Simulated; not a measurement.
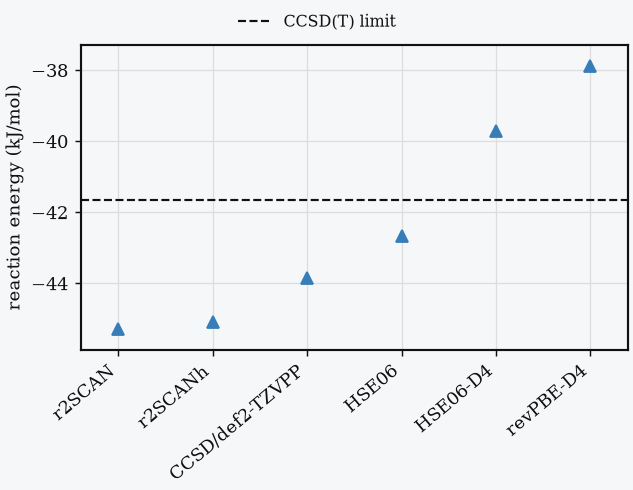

Electronic reaction energy of BSi₂NH₇F (FBN([SiH3])[SiH3]) + C₂H₆O (CCO) → C₂H₈OSi (CCO[SiH3]) + BSiNH₅F (FBN[SiH3]) (SMILES in brackets) at several levels (functionals in def2-TZVPP unless a basis is named), isolated molecules at PBE0-D4 triple-zeta geometries, minima by their frequencies, no zero-point or thermal terms. The line is frozen-core CCSD(T) at the basis limit (MP2 extrapolated from triple and quadruple zeta, plus CCSD(T) less MP2 in a smaller set). No dispersion term is added to r2SCAN, r2SCANh and HSE06. The distance of CCSD/def2-TZVPP to the limit includes basis error.

Q: What do zero-point energy and temperature add?

A: Zero-point change 0.0 kJ/mol; at 298.15 K and 1 bar the CCSD(T) limit plus thermal terms gives an enthalpy of reaction of −41.6 and a free energy of −45.9 kJ/mol (harmonic PBE0-D4 modes, ideal gas).

Q: Give the values.

A:
| level | kJ/mol | less CCSD(T) limit |
| --- | --- | --- |
| r2SCAN | −45.3 | −3.6 |
| r2SCANh | −45.1 | −3.4 |
| CCSD/def2-TZVPP | −43.8 | −2.2 |
| HSE06 | −42.7 | −1.0 |
| HSE06-D4 | −39.7 | 1.9 |
| revPBE-D4 | −37.9 | 3.8 |
| CCSD(T) limit | −41.7 | 0.0 |

Caveats: one conformer of each flexible molecule.
